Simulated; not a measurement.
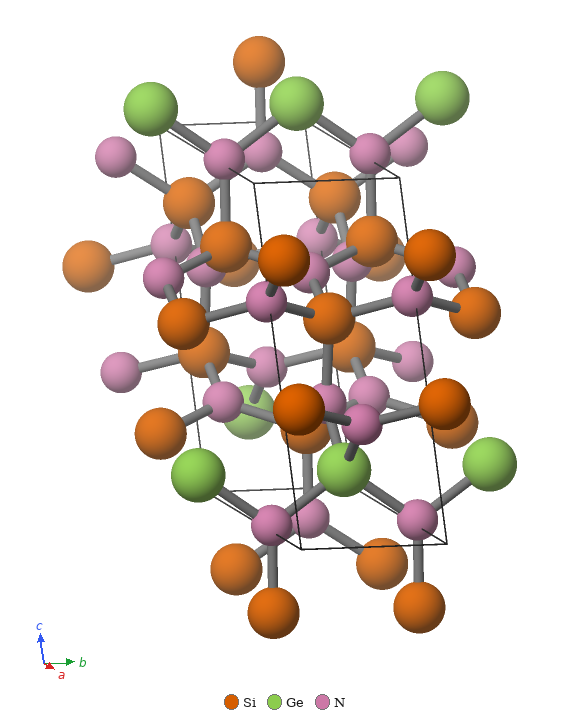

A ball-and-stick picture of a crystal structure, seen slightly off an axis. The conventional unit cell is outlined; an atom on or near a face, edge or corner is repeated at each equivalent position. Bonded atoms from the next cells complete the picture.

Si5GeN8, space group Pm (No. 6), a = 7.661 Å, b = 2.934 Å, c = 7.684 Å, α = 90.00°, β = 119.81°, γ = 90.00°. The model was built from a structure type filled with these elements by a generator (whether the compound takes this form wasn't checked). Earlier steps of the study may have refined or changed the cell and positions. An electronic-structure calculation with the program was run on it.

This one geometry was computed with an electronic-structure code (DFT, plane waves, PAW) at five levels of theory: PBE with spin-orbit coupling, r2SCAN, HSE06, PBE and PBE0. It was relaxed beforehand with r2SCAN.

Which level gives the highest pressure at this volume, and what does that say about its equilibrium volume?

Answer. Highest: PBE with spin-orbit coupling (5.8 GPa) and PBE (5.8 GPa), which points to the largest equilibrium volume. Lowest, with the smallest volume: HSE06 (-0.7 GPa) and PBE0 (-0.8 GPa). Levels within 0.5 GPa of each other can't be told apart.

How does the band gap change with the level of theory?

Answer. PBE with spin-orbit coupling: a gap of 4.13 eV, indirect; PBE: a gap of 4.13 eV, indirect; r2SCAN: a gap of 4.68 eV, indirect; HSE06: a gap of 5.63 eV, indirect; PBE0: a gap of 6.39 eV, indirect.

Collect the results in a table.

Answer.
| level | cutoff (eV) | k-mesh of the run's cell | gap (eV) | pressure (GPa) |
| --- | --- | --- | --- | --- |
| PBE with spin-orbit coupling | 420 | 4×8×4 | 4.13 | 5.8 |
| r2SCAN | 500 | 4×8×4 | 4.68 | 0.0 |
| HSE06 | 420 | 2×6×2 | 5.63 | -0.7 |
| PBE | 420 | 4×8×4 | 4.13 | 5.8 |
| PBE0 | 420 | 2×6×2 | 6.39 | -0.8 |

Gaps are taken on the k-mesh, the band path or extra points of each run.

Time and hardware: 5 timed runs behind this (inputs of 14 atoms) needed 9.3 to 57 s of wall time each (median 14 s), on one NVIDIA H100 GPU, with 2 threads of AMD EPYC 7R13 (Zen 3). Of these: PBE band structure, 9.3 s; r2SCAN single point, 12 s; HSE06 single point, 50 s; PBE0 single point, 57 s. This isn't a like-for-like benchmark. The hosts were shared with other jobs. The program was a development build.
